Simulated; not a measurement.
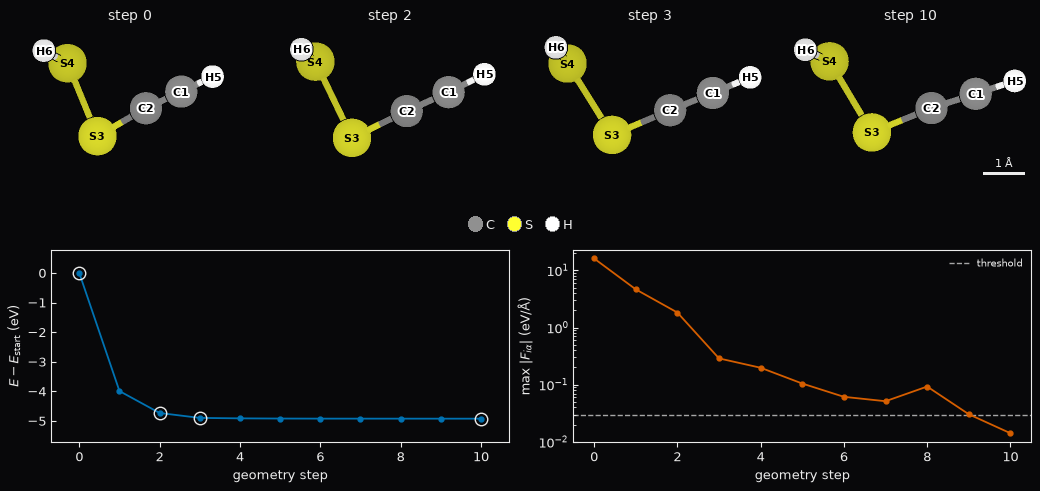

Frames of a relaxation of C₂H₂S₂, marked on the history of the run. Style: ball-and-stick. Shown at a tilt.



Level of theory: RKS PBE-D4/def2-SVP. (force threshold 0.03 eV/Å; at most 250 steps)

> Describe the path.

After 10 geometry steps the energy has fallen by 4.921 eV. The largest force component goes from 16 to 0.014 eV/Å. The largest move after the best rigid fit is that of H5, 0.57 Å. Largest moves by element: H 0.57 Å, S 0.45 Å, C 0.37 Å. Among the contacts that change: C2–S4 2.470 → 3.013 Å, C1–S3 2.510 → 2.916 Å, C2–S3 1.472 → 1.689 Å, C1–C2 1.040 → 1.230 Å. Among the angles between lasting bonds that change: C2–S3–S4 89.2° → 104.1°. The run took 12 s on 2 threads of Arm Neoverse V1 (shared host). From step 0 to 2: H5 moves most (0.32 Å), energy −4.729 eV. From step 2 to 3: S4 moves most (0.20 Å), energy −0.166 eV. From step 3 to 10: H6 moves most (0.28 Å), energy −0.026 eV.
